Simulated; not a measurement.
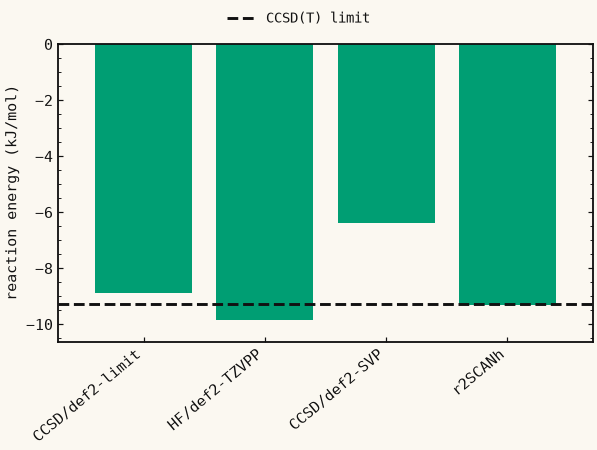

Electronic reaction energy of Al₂NH₅ ([AlH2][NH][AlH2]) + CH₄AlN ([CH2]1[NH][AlH]1) → CH₅Al₂N ([AlH2][N]1[CH2][AlH]1) + AlNH₄ ([NH2][AlH2]) (SMILES in brackets) at several levels (functionals in def2-TZVPP unless a basis is named), isolated molecules at PBE0-D4 triple-zeta geometries, minima by their frequencies, no zero-point or thermal terms. The line is frozen-core CCSD(T) at the basis limit (MP2 extrapolated from triple and quadruple zeta, plus CCSD(T) less MP2 in a smaller set). The distance of CCSD/def2-SVP to the limit includes basis error.

Question: Which level comes closest to the line (CCSD(T) limit), and which misses most?

Answer: Closest r2SCANh (−9.3 kJ/mol), against −9.3 kJ/mol; farthest CCSD/def2-SVP (−6.4 kJ/mol).

Question: What range do the values span, the line included?

Answer: From −9.8 kJ/mol (HF/def2-TZVPP) to −6.4 kJ/mol (CCSD/def2-SVP).
